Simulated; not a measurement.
**Single-point calculation, with input and output: CmSe₂ (part 1 of 2)**

System: CmSe₂ (6 atoms in the cell).
Method: DFT PBEsol+U, scalar-relativistic, plane waves, PAW, Ueff = 2 eV on Cm atom 1 f; Ueff = 2 eV on Cm atom 2 f, spin-polarised.

The structure was built on a prototype by a generator; it need not be a known phase. It belongs to a series of runs on one base structure; here: from atoms, default search. Figures and captions count atoms from 1; the log counts them from 0 in places.

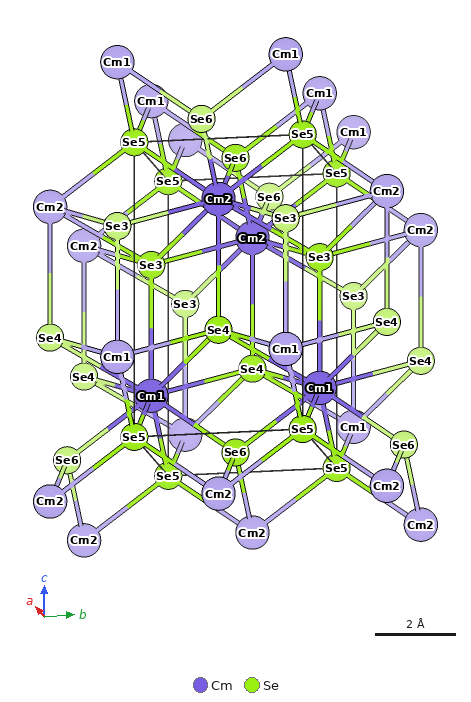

Figure 1. The structure (ball-and-stick view of the cell of the calculation, seen at an oblique angle; neighbours outside the cell are drawn fainter; atoms are numbered from 1 in the order of the input).

## Key numbers

| quantity | value |
| --- | --- |
| outcome | converged |
| space group (tolerance 0.01 Å) | P4/nmm (129) |
| electrons treated | 100 |
| free energy | −53689.6897 eV |
| Fermi energy | 12.145 eV |
| gap on the k-point mesh | none (metallic) |
| net moment of the cell | 12.85 μB |
| integrated absolute moment | 14.57 μB |
| pressure | 9.00 GPa |
| largest force (length of the vector) | 4.921 eV/Å |
| hardware | 4 threads of Arm Neoverse V2, 24 GiB of memory available, shared host |
| wall time | 7.6 s (CPU time 28 s) |
| peak memory | 0.72 GiB |

The electronic state found may not be the lowest one. DFT+U on an f shell has many self-consistent states, and spin–orbit coupling is left out here. The cell is under a pressure of 9.0 GPa at this level, so it is not at its equilibrium volume.

## The input
```yaml
crystal:
  lattice:
    - [4.3024139615, 0.0, 0.0]
    - [0.0, 4.3024139615, 0.0]
    - [0.0, 0.0, 7.5852290926]
  atoms:
    - { symbol: Cm, position: [0.5, 0.0, 0.2058], spin: 6.0 }
    - { symbol: Cm, position: [0.0, 0.5, 0.7942], spin: 6.0 }
    - { symbol: Se, position: [0.5, 0.0, 0.6497] }
    - { symbol: Se, position: [0.0, 0.5, 0.3503] }
    - { symbol: Se, position: [0.0, 0.0, 0.0] }
    - { symbol: Se, position: [0.5, 0.5, 0.0] }
basis:
  ecutwfc: 420
  ecutrho_ratio: 4
kpoints:
  mp_grid: { grid: [5, 5, 3] }
hamiltonian:
  xc: pbesol
  hubbard:
    sites: [{ site: 0, l: f, u_eff: 2.0 }, { site: 1, l: f, u_eff: 2.0 }]
scf:
  occupations: { method: gaussian, width: 0.05 }
output:
  forces: true
  stress: true
  eigenvalues: true
  populations: true
  hubbard: { sites: [{ site: 0, l: f }, { site: 1, l: f }] }
  write_density: true
  write_potential: true
  elf: true
  volumetric_format: npy
magnetization:
  spin_polarized: true
```

Command:
```bash
dft run input.yaml --threads 4 --pin off --max-ram 6144MiB --backend cpu --events-out ev --progress --plain --runs-dir out
```

## Log
```
Warning: where an SCF of this run starts from atoms to list the orders of its open shells, Cm (sites 0, 1, from 0) starts with 6.90 μB on its 5f shell, in the place of the 6.00 μB that the deck gives it: an open f shell starts with all that it can hold by Hund's first rule. To start from spheres of the given moment, type scf.initial_density.shell_occupations: []
Cm: projections on atomic orbitals take those of the free atom [Xe 4f14 5d10] 5f7 6s2 6p6 6d1 7s2, of charge +0.00 (hamiltonian.pseudopotentials.projection_atoms); the dataset's partial waves leave at most 1.5e-4 of an orbital's norm unspanned inside its sphere
Se: projections on atomic orbitals take those of the free atom [Ar] 3d10 4s2 4p4, of charge +0.00 (hamiltonian.pseudopotentials.projection_atoms); the dataset's partial waves leave at most 2.3e-6 of an orbital's norm unspanned inside its sphere
Engine: dft, aarch64-unknown-linux-gnu
Pseudopotentials: kind: paw
Pseudopotential: Cm, paw, valence charge 18, recommended cutoff 420 eV (normal), Cm.paw
Pseudopotential: Se, paw, valence charge 16, recommended cutoff 420 eV (normal), Se.paw
Functional definition: PBEsol
  exchange = pbesol_x
  correlation = pbesol_c
Crystal: 6 atoms, lattice volume = 140.408 Å³
Basis set: ecut = 420 eV, 2729 PW (Γ), exchange–correlation on 60×60×108 points (8 copies of the dense FFT grid, shifted against one another)
Bands: 68, of which v1, the nominal top of the filled ones, is band 50 counted from 1 (49 counted from 0)
Symmetry: 16 space group operations
Space group: P4/nmm (ITA 129), of the structure as read, at distance tolerance 5.2e-5 Å
Magnetic group: BNS 129.411 (UNI 1071), of the structure as read, at distance tolerance 5.2e-5 Å
k-points: 12 of 75
Non-local potential: Cm, projectors of the file, l = 0: 3, l = 1: 2, l = 2: 2, l = 3: 3
Non-local potential: Se, projectors of the file, l = 0: 2, l = 1: 2, l = 2: 3, l = 3: 1
PAW form: soft (Blöchl's): semilocal exchange-correlation on the pseudo side does not see the compensation charge
PAW frozen core: Cm, regenerated for the run's functional, and the local potential with it (the file was generated under x = pbe(κ = 0.804, μ = 0.2195149727645171), c = pbe(β = 0.06672455060314922))
PAW frozen core: Se, regenerated for the run's functional, and the local potential with it (the file was generated under x = pbe(κ = 0.804, μ = 0.2195149727645171), c = pbe(β = 0.06672455060314922))
PAW one-centre angular grid: Cm, 590 points (default); XC on 64 Gauss nodes
PAW one-centre angular grid: Se, 590 points (default); XC on 64 Gauss nodes
Initial density: superposition of atomic densities (chi_scale 0.1, normalization cell, long waves kept (reshape's long-wave potential 0.03 eV rms))
Starting moments: Σ|m| = 12 μB on 2 of 6 sites
Initial wavefunctions: pseudopotential atomic-orbital guess
Functional: x = pbesol(κ = 0.804, μ = 0.12345679012345678), c = pbesol(β = 0.046)
SCF iter   1: F=—  HF=-53694.956809 eV  |F-HF|=—  |Δ(HF+E_count)|=         —  Δρ=4.81e-2 (↑4.81e-2 ↓4.00e-2)  dr2=2.61e1  dr2_m=6.09e-2  M=13.511 μB ∫|m|=14.317 μB  β_m=0.30  ethr=3.10e-3  ⟨swp⟩=5.5  Hψ=5460  notcnv=0  defer=9
Mixer restart at iter 1: flushing history
preconditioner: auto → Kerker (q_TF=auto, 2.578 Å⁻¹)  [metal: Δε(μ)=0.032 eV  Ē_g=9.601 eV  σ=0.050 eV  W_gap=0.33  n_scr=38 (ndim 8)  ℏωp=22.2 eV  f_vac=0.008  D(μ)=7.33/eV (n_scr^D=66)]
spin=Collinear: Kerker preconditioning applied to the charge; magnetization (m = ρ↑ − ρ↓) channel mixes plain (no charge-response kernel on spin).
SCF iter   2: F=—  HF=-53692.210091 eV  |F-HF|=—  |Δ(HF+E_count)|=    2.75e0  Δρ=2.91e-2 (↑2.91e-2 ↓2.75e-2)  dr2=1.08e1  dr2_m=2.69e-2  M=13.147 μB ∫|m|=14.270 μB  β_m=0.51  ethr=3.10e-3  ⟨swp⟩=2.4  Hψ=2851  notcnv=0  defer=171
preconditioner: auto → Resta (q_TF=auto, 2.578 Å⁻¹)  ε∞=6.2  [insulator: Δε(μ)=0.070 eV  Ē_g=9.715 eV  σ=0.050 eV  W_gap=0.59  n_scr=38 (ndim 8)  ℏωp=22.2 eV  f_vac=0.006  D(μ)=5.49/eV (n_scr^D=46)  ε∞_Penn≈6.2]
spin=Collinear: Resta preconditioning applied to the charge; magnetization (m = ρ↑ − ρ↓) channel mixes plain (no charge-response kernel on spin).
SCF iter   3: F=—  HF=-53689.736177 eV  |F-HF|=—  |Δ(HF+E_count)|=    2.47e0  Δρ=8.59e-3 (↑8.35e-3 ↓8.59e-3)  dr2=6.44e-1  dr2_m=8.12e-3  M=12.918 μB ∫|m|=14.268 μB  β_m=0.64  ethr=3.10e-3  ⟨swp⟩=3.0  Hψ=2962  notcnv=0  defer=168
SCF iter   4: F=—  HF=-53689.535641 eV  |F-HF|=—  |Δ(HF+E_count)|=   2.01e-1  Δρ=4.71e-3 (↑3.62e-3 ↓4.71e-3)  dr2=9.62e-2  dr2_m=2.07e-3  M=12.807 μB ∫|m|=14.412 μB  β_m=0.82  ethr=6.44e-4  ⟨swp⟩=3.1  Hψ=2737  notcnv=0  defer=165
SCF iter   5: F=—  HF=-53689.669903 eV  |F-HF|=—  |Δ(HF+E_count)|=         —  Δρ=2.71e-3 (↑1.55e-3 ↓2.71e-3)  dr2=3.43e-2  dr2_m=1.31e-3  M=12.843 μB ∫|m|=14.540 μB  β_m=0.82  ethr=9.62e-5  ⟨swp⟩=2.1  Hψ=2575  notcnv=0  defer=164
Mixer restart at iter 5: flushing history
SCF iter   6: F=—  HF=-53689.688150 eV  |F-HF|=—  |Δ(HF+E_count)|=   1.82e-2  Δρ=1.55e-3 (↑1.36e-3 ↓1.55e-3)  dr2=2.66e-2  dr2_m=1.07e-3  M=12.831 μB ∫|m|=14.574 μB  β_m=0.76  ethr=3.43e-5  ⟨swp⟩=2.2  Hψ=3003  notcnv=0  defer=159
SCF iter   7: F=—  HF=-53689.688375 eV  |F-HF|=—  |Δ(HF+E_count)|=   2.25e-4  Δρ=9.10e-4 (↑7.06e-4 ↓9.10e-4)  dr2=4.20e-3  dr2_m=5.36e-4  M=12.855 μB ∫|m|=14.591 μB  β_m=0.82  ethr=2.66e-5  ⟨swp⟩=2.3  Hψ=2173  notcnv=0  defer=159
SCF iter   8: F=—  HF=-53689.689506 eV  |F-HF|=—  |Δ(HF+E_count)|=   1.13e-3  Δρ=4.21e-4 (↑4.05e-4 ↓4.21e-4)  dr2=9.67e-4  dr2_m=1.11e-5  M=12.848 μB ∫|m|=14.602 μB  β_m=0.69  ethr=4.20e-6  ⟨swp⟩=2.0  Hψ=2919  notcnv=0  defer=159
SCF iter   9: F=—  HF=-53689.689714 eV  |F-HF|=—  |Δ(HF+E_count)|=   2.08e-4  Δρ=9.28e-5 (↑6.09e-5 ↓9.28e-5)  dr2=3.46e-5  dr2_m=2.22e-6  M=12.851 μB ∫|m|=14.611 μB  β_m=0.84  ethr=9.67e-7  ⟨swp⟩=2.0  Hψ=3004  notcnv=0  defer=159
SCF iter  10: F=—  HF=-53689.689722 eV  |F-HF|=—  |Δ(HF+E_count)|=   8.09e-6  Δρ=2.47e-5 (↑1.99e-5 ↓2.47e-5)  dr2=2.54e-6  dr2_m=2.17e-7  M=12.851 μB ∫|m|=14.614 μB  β_m=0.80  ethr=3.46e-8  ⟨swp⟩=2.0  Hψ=2823  notcnv=0  defer=159
SCF iter  11: F=—  HF=-53689.689723 eV  |F-HF|=—  |Δ(HF+E_count)|=   9.13e-7  Δρ=7.84e-6 (↑6.44e-6 ↓7.84e-6)  dr2=1.69e-7  dr2_m=3.33e-8  M=12.850 μB ∫|m|=14.614 μB  β_m=0.85  ethr=2.54e-9  ⟨swp⟩=2.0  Hψ=2829  notcnv=0  defer=159
SCF iter  12: F=—  HF=-53689.689724 eV  |F-HF|=—  |Δ(HF+E_count)|=   2.23e-7  Δρ=3.22e-6 (↑3.22e-6 ↓2.35e-6)  dr2=2.38e-8  dr2_m=6.76e-9  M=12.850 μB ∫|m|=14.615 μB  β_m=0.92  ethr=1.69e-10  ⟨swp⟩=2.0  Hψ=2805  notcnv=0  defer=159
SCF iter  13: F=-53689.689724 eV  HF=-53689.689724 eV  |F-HF|=7.24e-9  |Δ(HF+E_count)|=   2.47e-8  Δρ=1.10e-6 (↑1.10e-6 ↓7.89e-7)  dr2=6.35e-9  dr2_m=2.09e-10  M=12.850 μB ∫|m|=14.615 μB  ethr=2.38e-11  ⟨swp⟩=11.5  Hψ=10793  notcnv=0
SCF 1 converged in 13 iterations: F = -53689.689724 eV  dr2 = 6.35e-9
  greatest PAW one-centre occupation: 1.000 electrons in one spin orbital (limit 2), on the Se atom at site 5 (counted from 0), in its partial waves of l = 2
```

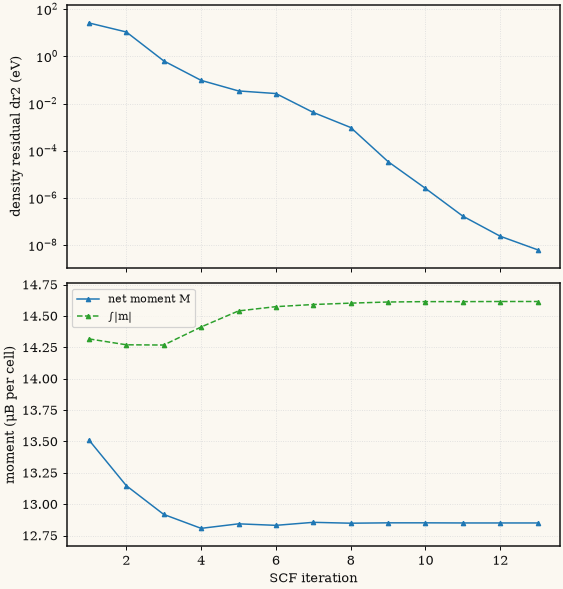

Figure 2. Convergence of the self-consistent field: density residual dr2 and magnetic moment against the SCF iteration. The residual falls at every step. The net moment goes from 13.5 to 12.8 μB per cell.

```
SCF converged after 13 iterations
Magnetization: 12.8501 μB (56.4250 up, 43.5750 down)
Absolute magnetization: 14.5741 μB (∫|ρ↑−ρ↓|, with the PAW one-centre terms)
Spin contamination: 0.8372 ħ² per cell (⟨S²⟩ above its minimum at these occupations)
Per-site moments (μB) at R_I (Å): [(6.487019653443261, 1.0963919293061044), (6.4870196534432605, 1.0963919293061042), (-0.2272943050128413, 1.3338965981614757), (-0.22729430501284234, 1.3338965981614759), (-0.16387000154662582, 1.0963919293061042), (-0.16387000154662557, 1.0963919293061042)]
Free energy (F): -53689.689724 eV
Harris-Foulkes:  -53689.689724 eV  (|F-HF|=7.24e-9)
Internal energy: -53689.683321 eV  (E = F + TS)
E sigma→0 (E₀):  -53689.686522 eV
Entropy (-TS):   -0.006402 eV (-1.067 meV/atom)
Fermi energy:    12.144780 eV
--- Per-component energies (eV) ---
  E_band       = -1303.105567
  E_kinetic    = 1207.500298
  E_local      = -13482.149853  (includes V_loc(G=0)·N_el)
  E_nonlocal   = -808.287832
  E_hartree    = 6330.873858
  E_xc         = -772.013281
  E_vxc        = -787.773156  (∫ρ·V_xc dr)
  E_hubbard    = 0.581349  (on-site DFT+U / exact-exchange correction)
  E_vhub       = -13.196654  (the Hubbard potential's part of the band-sum identity)
  E_paw        = -34880.362819  (= ΣΔE_a)
  E_vpaw       = -80.942217  (= ΣTr[D̂ρ^β])
  E_aug_tail   = -0.002380  (compensation charges beyond the density's cutoff)
  E_ewald      = -11290.359740
  E_core_change = 4.537079  (= ΣΔE_core)
  E_smearing   = -0.006402  (= −TS)
  E_closure    = -0.000000  (closes the sum)
  Σ components = -53689.689724   (vs F -53689.689724, Δ=0.00e0)
--- Forces (eV/Å), atoms counted from 1 ---
  atom   1  Cm    -0.00000000     0.00000000     4.92051784
  atom   2  Cm     0.00000000     0.00000000    -4.92051784
  atom   3  Se     0.00000000     0.00000000    -0.47151231
  atom   4  Se    -0.00000000     0.00000000     0.47151231
  atom   5  Se    -0.00000000     0.00000000    -0.00000000
  atom   6  Se     0.00000000     0.00000000     0.00000000
  max |Σ_I F_I| component: 0.00e0 eV/Å
--- Stress (GPa, compression-positive) ---
        7.554891      -0.000000       0.000000
       -0.000000       7.554891      -0.000000
        0.000000      -0.000000      11.904180
  P = ⅓ Tr σ = 9.0047 GPa (90.047 kbar)
--- Band table (eV; the first three rows and the last of 24) ---
```
